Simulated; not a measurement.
# Scatterers in a linear W chain, part 2 of 4

Wanted: T(E), conductance and thermopower of the chain with each of a few defects.

DFT PBE, plane waves, PAW; relaxation of a chain's period (the session's first sound run).

So far. Step 2 (The relaxed wire): The cell's length comes to 2.293 Å with no moment. That is -24 % against the start, more than a small adjustment.

**3. The perfect wire**

This step: DFT PBE, plane waves, PAW; channels and complex bands of a perfect chain.

At the relaxed period the Bloch states of the perfect chain are found at each energy: those that move forward count the open channels, and those that decay describe how a disturbance dies away inside the wire itself. An energy step of 0.035 eV is under the 0.039 eV that the program asks for its thermal average at 300 K.

input.yaml

```yaml
crystal:
  lattice:
    - [7.5, 0.0, 0.0]
    - [0.0, 7.5, 0.0]
    - [0.0, 0.0, 2.2930469869]
  atoms:
    - { symbol: W, position: [0.5, 0.5, 0.0] }
kpoints:
  mp_grid: { grid: [1, 1, 35] }
scf:
  occupations: { method: fermi_dirac, width: 0.05 }
hamiltonian:
  xc: pbe
output:
  transmission:
    e_range: [-2, 2]
    de: 0.035
    kmesh: [1, 1]
    reduced_basis: true
    leads: [[0, 0]]
```

Run with:

```sh
dft run input.yaml --threads 4 --pin off --max-ram 8192MiB --backend cpu --events-out ev --progress --plain --runs-dir out
```

Numbers of over 12 decimals in the logs are rounded to 6 here.

The log of the run:

```text
[...]
Crystal: 1 atoms, lattice volume = 128.984 Å³
Basis set: ecut = 420 eV, 2511 PW (Γ)
Bands: 11, of which v1, the nominal top of the filled ones, is band 7 counted from 1 (6 counted from 0)
Symmetry: 16 space group operations
[...]
k-points: 18 of 35
[...]
SCF iter   1: F=—  HF=-10379.105028 eV  |F-HF|=—  |Δ(HF+E_count)|=         —  Δρ=5.66e-3  dr2=2.96e-2  ethr=1.77e-3  ⟨swp⟩=6.1  Hψ=1264  notcnv=0
[...]
SCF iter   7: F=-10379.136836 eV  HF=-10379.136836 eV  |F-HF|=5.46e-12  |Δ(HF+E_count)|=   5.60e-8  Δρ=2.14e-6  dr2=9.56e-9  ethr=7.14e-10  ⟨swp⟩=5.2  Hψ=816  notcnv=0
SCF 1 converged in 7 iterations: F = -10379.136836 eV  dr2 = 9.56e-9
[...]
transmission: 3 of 18 steps passed
transmission: 6 of 18 steps passed
[...]
transmission: 18 of 18 steps passed
SCF converged after 7 iterations
Free energy (F): -10379.136836 eV
[...]
Internal energy: -10379.120605 eV  (E = F + TS)
E sigma→0 (E₀):  -10379.128720 eV
Entropy (-TS):   -0.016231 eV (-16.231 meV/atom)
Fermi energy:    -1.252873 eV
[...]
--- Band table (eV; the first three rows and the last of 18) ---
  k-point 0: bands = [... 3 lower, -37.3935, -6.4774, -3.4388, -1.9823, -1.9546, 0.7879, 0.7879, 2.9434]
  k-point 1: bands = [... 3 lower, -37.4294, -6.3903, -3.4154, -1.9670, -1.9395, 0.7652, 0.7652, 2.9661]
  k-point 2: bands = [... 3 lower, -37.5352, -6.1319, -3.3450, -1.9214, -1.8942, 0.6895, 0.6895, 3.0342]
  k-point 17: bands = [... 3 lower, -38.9790, -4.5147, -4.5147, 0.4590, 0.4622, 0.9329, 4.2434, 7.9764]
--- Transmission ---
  basis      : 497 plane waves across, 3 finite elements along
  points     : 1, standing for a mesh of 1 x 1
  filling    : by the input's occupations and mesh, since the crystals that have channels conduct as metals do. If one of these is a semiconductor, that mesh has misplaced its level
  energies   : 115 from -2.000000 to 1.990000 eV about the Fermi level, 0.035000 eV apart; the leads are filled to 0.000000 eV, and channels, transmission and decay are at -0.005000 eV
  crystal 0  : W1, at the sites [0, 0], period 2.2930 Å: whole cells are its period
    offset         : up to 0.0000 Å between an atom of the period and one for which it stands
    filled         : 26.1 meV over the level at which it is neutral
    channels       : 6.000000e0 a spin
    conductance    : 8.2646e14 S/m² at 300 K; may be off by some 0.0 % by where its bands' edges are placed, 0.0 % from the distance to neutral
```

Wall time 8.1 s (4 threads of Arm Neoverse V1, shared host); peak memory 0.46 GiB; 27 s of CPU time.

Numbers from this step:

* energy at zero smearing: -10379.1287 eV
* channels at the energy nearest the Fermi level, one spin: 6
* conductance of the lead as this run defines it: 6.000 G₀
* band gap: 0 eV

The open channels of the lead, one spin by energy, zero at the Fermi level:

```csv
energy (eV),"open channels of the lead, one spin"
-2.000,4
-1.510,4
-0.985,4
-0.495,6
-0.005,6
0.485,6
1.010,6
1.500,6
```

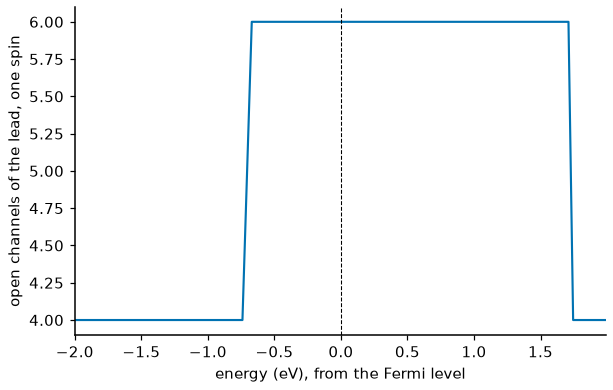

Open channels of the lead, one spin, plotted against energy.

The slowest values at each energy, most degenerate partners merged, listed up to 1.5 1/Å. Im kz of the slowest decaying states against energy, zero at the Fermi level:

```csv
energy (eV),decay 1 (Å⁻¹),decay 2 (Å⁻¹),decay 3 (Å⁻¹),decay 4 (Å⁻¹)
-2.000,0.686,0.696,1.20,1.29
-1.510,0.545,0.557,1.14,1.23
-0.985,0.317,0.335,1.08,1.18
-0.495,1.01,1.12,1.29,1.45
-0.005,0.944,1.06,1.24,1.40
0.485,0.867,0.997,1.19,1.36
1.010,0.774,0.924,1.12,1.30
1.500,0.670,0.851,1.06,1.25
```

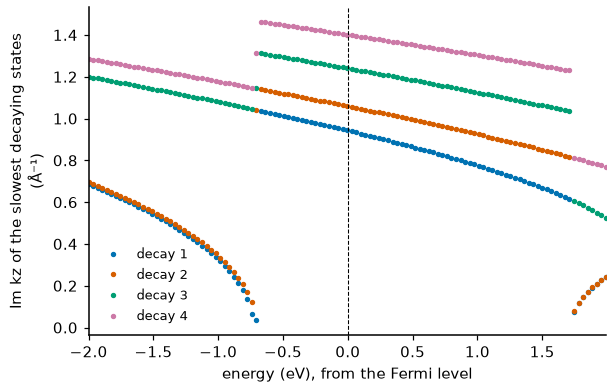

Im kz of the slowest decaying states, plotted against energy.

By hand: the program gives 8.2646 × 10^14 S/m² over the cell's cross-section of 56.25 Å² = 5.625 × 10^-19 m², so one cell conducts 4.649 × 10^-4 S. Divided by G0 = 2e²/h = 7.748 × 10^-5 S this is 6.00 G0, a resistance of 2.15 kΩ.

At the computed energy nearest the Fermi level there are 6 channels a spin, and the thermal average gives 6.00 G₀.

**4. Relaxing the junction**

This step: DFT PBE, plane waves, PAW; relaxation of a junction in a chain, ends held.

System of this step: linear W chain, two W replaced by Ag, 3 periods apart. The cell holds 12 atoms: 10 W and 2 Ag. Its edges and angles: a = 7.500 Å, b = 7.500 Å, c = 26.905 Å, α = 90.0°, β = 90.0°, γ = 90.0°. Regions: held atoms, 8 atoms (7 W and 1 Ag); free atoms, 4 atoms (3 W and 1 Ag). Vacuum lies along a and b. The structure's axis is c.

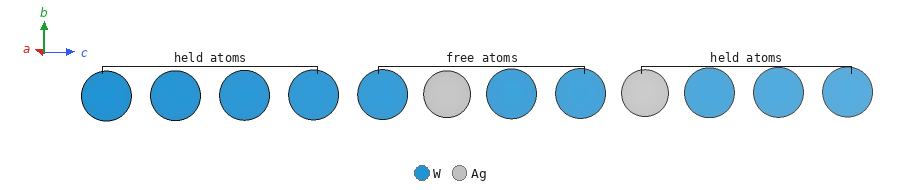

The cell of this step (tungsten blue, silver light grey).

4 atoms at the defect are free to relax, while 8 are held, a defect atom among them, so that the ends still repeat as a lead.

input.yaml

```yaml
crystal:
  lattice:
    - [7.5, 0.0, 0.0]
    - [0.0, 7.5, 0.0]
    - [0.0, 0.0, 26.9045638429]
  atoms:
    - { symbol: W, position: [0.5, 0.5, 0.0] }
    - { symbol: W, position: [0.5, 0.5, 0.085228923] }
    - { symbol: W, position: [0.5, 0.5, 0.170457845] }
    - { symbol: W, position: [0.5, 0.5, 0.255686768] }
    - { symbol: W, position: [0.5, 0.5, 0.34091569] }
    - { symbol: Ag, position: [0.5, 0.5, 0.420457845] }
    - { symbol: W, position: [0.5, 0.5, 0.5] }
    - { symbol: W, position: [0.5, 0.5, 0.585228923] }
    - { symbol: Ag, position: [0.5, 0.5, 0.664771077] }
    - { symbol: W, position: [0.5, 0.5, 0.744313232] }
    - { symbol: W, position: [0.5, 0.5, 0.829542155] }
    - { symbol: W, position: [0.5, 0.5, 0.914771077] }
kpoints:
  mp_grid: { grid: [1, 1, 3] }
scf:
  occupations: { method: fermi_dirac, width: 0.05 }
hamiltonian:
  xc: pbe
relax:
  constraints: [{ sites: [0, 1, 2, 3, 8, 9, 10, 11] }]
  f_tol: 0.03
  max_steps: 40
```

The log of the run:

```text
Warning: crystal.symmetry: narrowed to the stabiliser of the relax constraints — unitary ops 16 → 8; lowered at sites 4, 5, 8, 9 (the operations that carried what is held of a site onto what its image site leaves free; the constrained walk keeps no symmetry that its constraints do not admit)
[...]
Crystal: 12 atoms, lattice volume = 1513.382 Å³
Basis set: ecut = 420 eV, 29593 PW (Γ), exchange–correlation on 108×108×360 points (8 copies of the dense FFT grid, shifted against one another)
Bands: 107, of which v1, the nominal top of the filled ones, is band 89 counted from 1 (88 counted from 0)
Symmetry: 8 space group operations
k-points: 2 of 3 (time reversal used)
[...]
SCF iter   1: F=—  HF=-118961.608149 eV  |F-HF|=—  |Δ(HF+E_count)|=         —  Δρ=1.40e-2  dr2=3.98e1  ethr=1.77e-3  ⟨swp⟩=6.5  Hψ=812  notcnv=0
[...]
SCF iter  10: F=-118961.339588 eV  HF=-118961.339598 eV  |F-HF|=9.63e-6  |Δ(HF+E_count)|=   1.19e-6  Δρ=1.37e-5  dr2=1.07e-5  ethr=1.26e-8  ⟨swp⟩=3.0  Hψ=678  notcnv=0
SCF 1 converged in 10 iterations: F = -118961.339588 eV  dr2 = 1.07e-5
[...]
relax step   1: F+E_penalty+E_count = -118961.33958842 eV  Δ(F+E_penalty+E_count) = +0.000e0 eV  max|allowed force component| = 1.330e1 eV/Å  Δτ_max = 0.0000 Å  (10 SCF iters, dr2 threshold 2.25e-5 eV, accepted)
[...]
SCF iter  18: F=-118965.698859 eV  HF=-118965.698949 eV  |F-HF|=8.99e-5  |Δ(HF+E_count)|=   1.64e-5  Δρ=2.58e-5  dr2=9.31e-5  ethr=5.62e-8  ⟨swp⟩=3.0  Hψ=672  notcnv=0
SCF 2 converged in 18 iterations: F = -118965.698859 eV  dr2 = 9.31e-5
[...]
relax step   2: F+E_penalty+E_count = -118965.69885916 eV  Δ(F+E_penalty+E_count) = -4.359e0 eV  max|allowed force component| = 3.899e0 eV/Å  Δτ_max = 0.1949 Å  (18 SCF iters, dr2 threshold 1.00e-4 eV, accepted)
SCF iter   1: F=—  HF=-118966.165934 eV  |F-HF|=—  |Δ(HF+E_count)|=         —  Δρ=8.74e-3  dr2=7.55e0  ethr=3.10e-3  ⟨swp⟩=4.5  Hψ=516  notcnv=0
[...]
SCF iter  11: F=-118965.901761 eV  HF=-118965.901785 eV  |F-HF|=2.46e-5  |Δ(HF+E_count)|=   1.58e-6  Δρ=1.62e-5  dr2=2.63e-5  ethr=5.62e-8  ⟨swp⟩=2.5  Hψ=560  notcnv=0
SCF 3 converged in 11 iterations: F = -118965.901761 eV  dr2 = 2.63e-5
relax step   3: F+E_penalty+E_count = -118965.90176074 eV  Δ(F+E_penalty+E_count) = -2.029e-1 eV  max|allowed force component| = 1.774e0 eV/Å  Δτ_max = 0.1356 Å  (11 SCF iters, dr2 threshold 1.00e-4 eV, accepted)
[...]
relax step   4: F+E_penalty+E_count = -118965.94084064 eV  Δ(F+E_penalty+E_count) = -3.908e-2 eV  max|allowed force component| = 8.702e-2 eV/Å  Δτ_max = 0.0382 Å  (8 SCF iters, dr2 threshold 1.00e-4 eV, accepted)
SCF iter   1: F=—  HF=-118965.942187 eV  |F-HF|=—  |Δ(HF+E_count)|=         —  Δρ=6.64e-5  dr2=2.20e-4  ethr=1.25e-6  ⟨swp⟩=1.0  Hψ=264  notcnv=0  defer=2
[...]
SCF iter   8: F=-118965.940927 eV  HF=-118965.940927 eV  |F-HF|=5.49e-8  |Δ(HF+E_count)|=  3.35e-10  Δρ=7.68e-7  dr2=6.10e-8  ethr=5.62e-11  ⟨swp⟩=4.0  Hψ=578  notcnv=0
SCF 5 converged in 8 iterations: F = -118965.940927 eV  dr2 = 6.10e-8
relax step   5: F+E_penalty+E_count = -118965.94092700 eV  Δ(F+E_penalty+E_count) = -8.636e-5 eV  max|allowed force component| = 4.539e-3 eV/Å  Δτ_max = 0.0014 Å  (8 SCF iters, accepted)
SCF converged after 8 iterations
Free energy (F): -118965.940927 eV
[...]
Internal energy: -118965.637289 eV  (E = F + TS)
E sigma→0 (E₀):  -118965.789108 eV
Entropy (-TS):   -0.303638 eV (-25.303 meV/atom)
Fermi energy:    -1.181004 eV
[...]
--- Forces (eV/Å), atoms counted from 1 ---
  atom   1  W      0.00000000     0.00000000    -0.58970543
  atom   2  W      0.00000000     0.00000000     1.36318913
  atom   3  W      0.00000000     0.00000000    -4.49475107
  atom   4  W      0.00000000     0.00000000    -0.75004466
  atom   5  W     -0.00000000     0.00000000     0.00453935
  atom   6  Ag     0.00000000     0.00000000    -0.00220595
  atom   7  W      0.00000000     0.00000000    -0.00316065
  atom   8  W      0.00000000     0.00000000     0.00236491
  atom   9  Ag    -0.00000000     0.00000000    -4.99376179
  atom  10  W     -0.00000000     0.00000000    11.89700215
  atom  11  W     -0.00000000     0.00000000    -3.81811367
  atom  12  W     -0.00000000     0.00000000     1.38470703
  max |Σ_I F_I| component: 5.94e-5 eV/Å
--- Relaxed structure (5 steps of the walk, 5 accepted, 0 SCFs on fresh bases) ---
  F+E_penalty+E_count = -118965.94092700 eV   max|allowed force component| = 4.539e-3 eV/Å
  atoms:
    - { symbol: W, position: [0.5, 0.5, -2.4999997731700585e-10] }
    - { symbol: W, position: [0.5, 0.5, 0.085229] }
    - { symbol: W, position: [0.5, 0.5, 0.170458] }
    - { symbol: W, position: [0.5, 0.5, 0.255687] }
    - { symbol: W, position: [0.5, 0.5, 0.329949] }
    - { symbol: Ag, position: [0.5, 0.5, 0.417070] }
    - { symbol: W, position: [0.5, 0.5, 0.504579] }
    - { symbol: W, position: [0.5, 0.5, 0.576973] }
    - { symbol: Ag, position: [0.5, 0.5, 0.664771] }
    - { symbol: W, position: [0.5, 0.5, 0.744313] }
    - { symbol: W, position: [0.5, 0.5, 0.829542] }
    - { symbol: W, position: [0.5, 0.5, 0.91477107725] }
```

It took 43 s on 4 threads; peak memory 1.8 GiB.

Relaxation path:

```csv
step,energy less that of the first step (eV),largest force component (eV/Å)
1,0.0000,13.3008
2,-4.3593,3.8993
3,-4.5622,1.7739
4,-4.6013,0.0870
5,-4.6013,0.0045
```

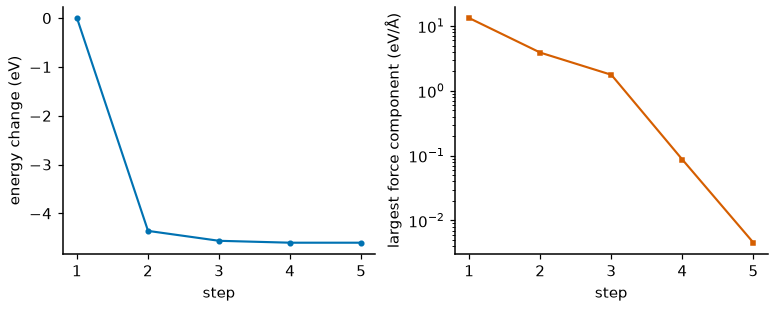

Energy and largest force along the relaxation.

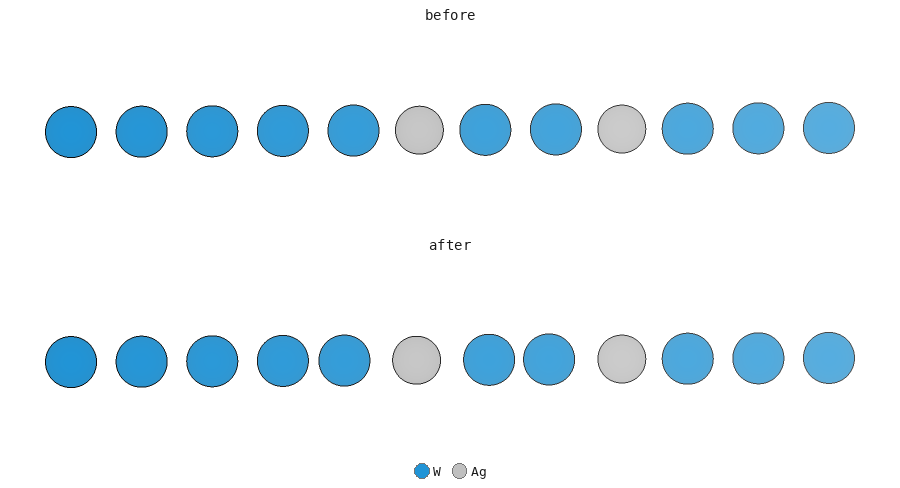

The structure before and after the relaxation, drawn at the same scale.

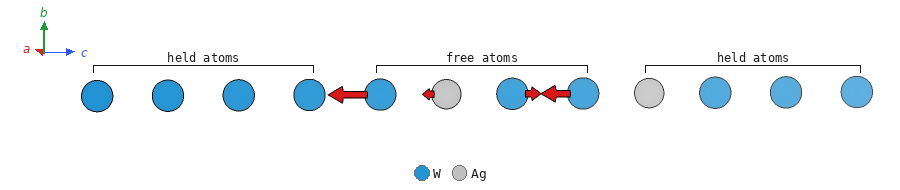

Displacements in the relaxation, exaggerated; the longest in the cell stands for 0.30 Å.

The atoms that moved most (Å):

```csv
atom,dx,dy,dz,length
W5,0.000,0.000,-0.295,0.295
W8,0.000,0.000,-0.222,0.222
W7,0.000,0.000,0.123,0.123
Ag6,0.000,0.000,-0.091,0.091
```

Numbers from this step:

* energy at zero smearing: -118965.7891 eV

The largest force component on a free atom ends at 0.005 eV/Å, under the limit of 0.03. The first Ag ends nearest to W at 2.34 Å and W at 2.35 Å.

(Continued in part 3 of 4.)

[Logs are printed without paths, hosts, clocks, repeated set-up lines and the standing remarks that a program may print on its own settings, such as how far it seeks lower states.]

[Hosts, paths, dates, database ids (printed as entryN), source tags and the programs' standing remarks are cut or masked in the printed files.]
